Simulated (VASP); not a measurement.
**H2C18O (slab): density, localisation and related maps**

```cif
data_structure
_symmetry_space_group_name_H-M 'P 1'
_symmetry_Int_Tables_number 1
_cell_length_a 7.3980
_cell_length_b 7.3980
_cell_length_c 12.0000
_cell_angle_alpha 90.000
_cell_angle_beta 90.000
_cell_angle_gamma 120.000
_cell_volume 568.78
loop_
_atom_site_label
_atom_site_type_symbol
_atom_site_fract_x
_atom_site_fract_y
_atom_site_fract_z
_atom_site_occupancy
C1 C 0.99480 0.99802 0.06436 1
C2 C 0.21945 0.11034 0.06435 1
C3 C 0.99712 0.33258 0.06449 1
C4 C 0.21721 0.44274 0.06440 1
C5 C 0.99620 0.66393 0.06436 1
C6 C 0.21819 0.77484 0.06427 1
C7 C 0.33040 0.99942 0.06430 1
C8 C 0.55039 0.10935 0.06432 1
C9 C 0.32949 0.33036 0.06435 1
C10 C 0.55137 0.44140 0.06430 1
C11 C 0.32817 0.66475 0.06429 1
C12 C 0.55280 0.77701 0.06433 1
C13 C 0.66276 0.99703 0.06436 1
C14 C 0.88469 0.10794 0.06441 1
C15 C 0.66122 0.33125 0.06434 1
C16 C 0.88602 0.44363 0.06451 1
C17 C 0.66372 0.66606 0.06430 1
C18 C 0.88373 0.77613 0.06432 1
O1 O 0.93230 0.52545 0.34447 1
H1 H 0.00503 0.46236 0.38022 1
H2 H 0.94004 0.50111 0.26530 1
```

Level of theory: Kohn-Sham DFT of a periodic cell, PBEsol, VASP PAW PBE potentials, recommended in VASP 6.6.1.

Core electrons are frozen (PAW), and the valence fields are smoothed inside the atomic spheres.

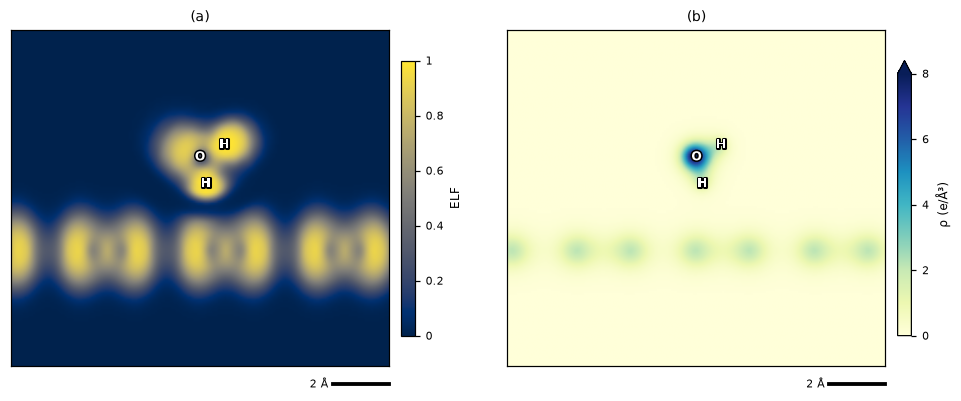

Figure 1. (a) ELF; (b) valence pseudo-density on the (110) plane of the calculation cell, a cut from vacuum to vacuum.

Interpret the plot.

- Atoms in the plane: O and H.
- Atoms just off the plane (C, 0.5 Å away) can leave unmarked features too.
- O–H (0.97 Å): ρ is about 3.6 e/Å³ halfway; the ELF climbs to about 1 towards the hydrogen, as it does in any bond to H; a covalent bond by its length.
- The density dies away to nearly zero in the vacuum.
- The ELF also peaks beside O, away from the bonds: lone-pair regions.

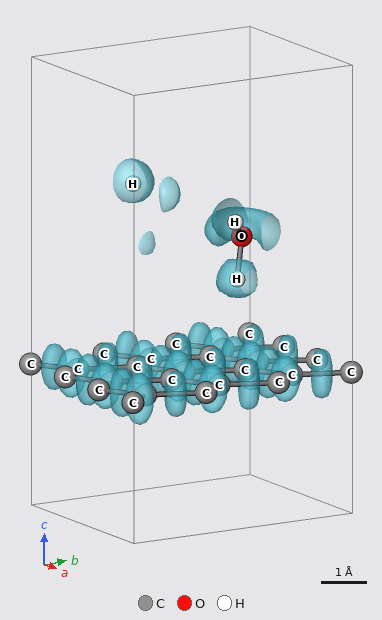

Figure 2. Isosurface of the ELF at 0.85 (cyan), seen slightly off an axis. Only the valence region is drawn (cores and ρ < 0.01 e/Å³ removed). Sticks mark near contacts.

Describe the localisation domains.

At this value the surface marks out 27 regions between bonded C–C atoms (shared pairs), two regions around hydrogen nuclei and one lobe on O, pointing away from the bonds (lone pairs, which may merge into one lobe), counted in one cell of 21 atoms. Counts are for one cell; the picture repeats the cell along the surface. Along the contacts the grid gives the following. C–C (1.41 Å): the ELF peaks at about 0.95 between the atoms (a covalent bond).

Timing: the PBEsol single point behind this (21 atoms in its input) needed 2.8 min (wall time) on one MPI rank of Intel Xeon Platinum 8559C (Emerald Rapids). Launch command: `mpirun -np 1 vasp_std > vasp.out`. The host was shared with other jobs.
